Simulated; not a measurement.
## Electronic structure of CH₆BNO···H₂ in real space

Input file:

```
crystal:
  periodic: [false, false, false]
  atoms:
    - { symbol: B, position_ang: [0.007429, -0.209527, -0.002064] }
    - { symbol: O, position_ang: [0.064807, -0.517831, 1.366425] }
    - { symbol: H, position_ang: [-0.838632, -0.617951, 1.720912] }
    - { symbol: "N", position_ang: [1.248372, -0.156411, -0.677347] }
    - { symbol: H, position_ang: [2.133286, -0.345802, -0.207482] }
    - { symbol: H, position_ang: [1.34046, 0.09425, -1.657302] }
    - { symbol: C, position_ang: [-1.371927, 0.028514, -0.756889] }
    - { symbol: H, position_ang: [-2.010664, -0.872807, -0.682112] }
    - { symbol: H, position_ang: [-1.949679, 0.860961, -0.314825] }
    - { symbol: H, position_ang: [-1.250609, 0.248395, -1.83153] }
    - { symbol: H, position_ang: [0.185528, 2.069069, 0.737251] }
    - { symbol: H, position_ang: [0.093129, 1.699941, 1.339862] }
basis:
  gaussian: { orbitals: "6-31G*" }
hamiltonian:
  xc: pbe
  dispersion: d4
relax:
  f_tol: 0.03
  max_steps: 50
output:
  orbitals: {}
```

Command:

```sh
dft run input.yaml --threads 1 --pin off --max-ram 2048MiB --backend cpu --events-out ev --progress --plain --runs-dir out
```

The fields are those of the run's last geometry, not of the input's.

These are results of RKS PBE-D4/6-31G* in the program, not measurements.

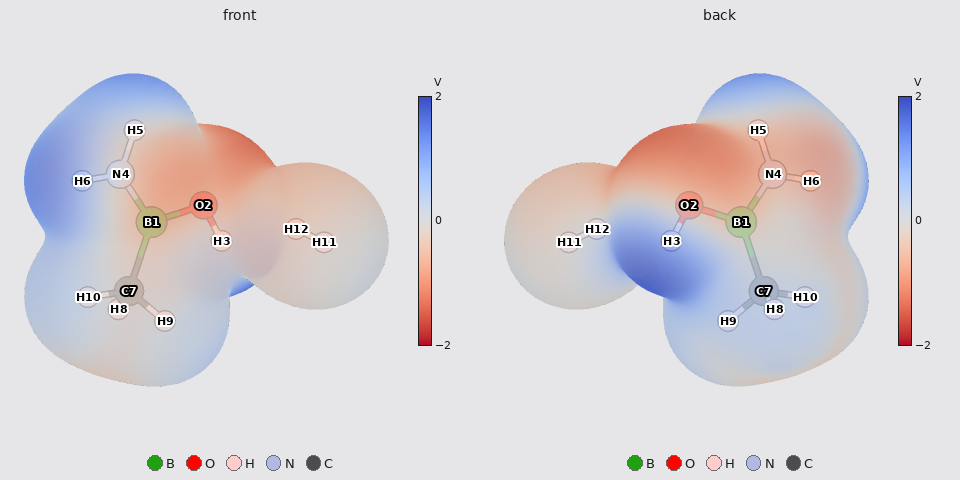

Figure 1. The electrostatic potential painted on the density surface at 0.001 e/bohr³, seen from the front and from behind; red is negative and blue positive.

Question: Where is the surface potential most negative and most positive?

Answer: The most negative region (about −1.3 V, or −30 kcal/mol for a unit charge) lies over O2, the most positive (about +1.7 V, or +39 kcal/mol for a unit charge) over H3. O2 is a likely acceptor of a hydrogen bond.

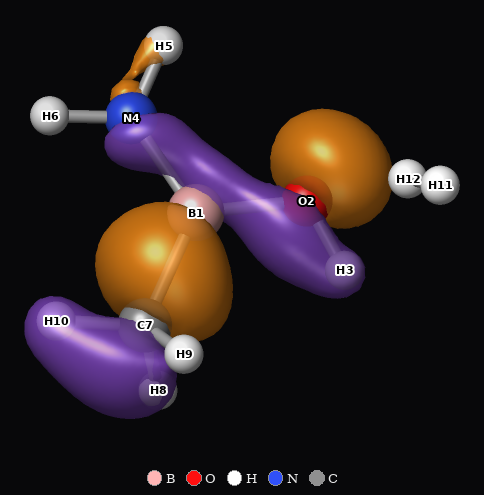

Figure 2. The HOMO−1 at ±0.15 Å⁻³ᐟ² (orange and purple are the two phases), seen at a tilt.

Question: Describe this orbital and give its energy.

Answer: Its weight (Hirshfeld) is mainly on O2 (about 35 %), C7 (about 30 %) and B1 (about 15 %). Its energy is −7.00 eV.

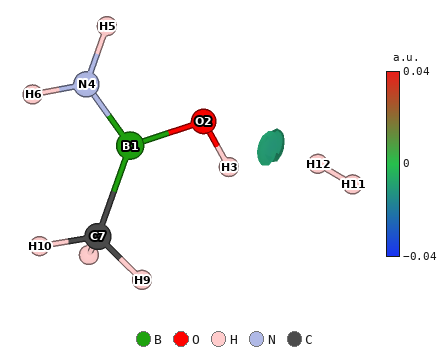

Figure 3. Non-covalent interaction (NCI) plot: the surface where the reduced density gradient is 0.5, for densities under 0.05 a.u., coloured by sign(λ₂)ρ; seen at a tilt.

Question: Which non-covalent interactions does the plot reveal?

Answer: Between H12 on one side and O2 and H3 on the other: a weakly attractive contact (blue-green).

Run time: the PBE-D4/6-31G* relaxation behind this (12 atoms in its input) took 48 s of wall time on one thread of Arm Neoverse V2, with a peak memory of 0.14 GiB. The host was shared with other jobs. The program was a development build.
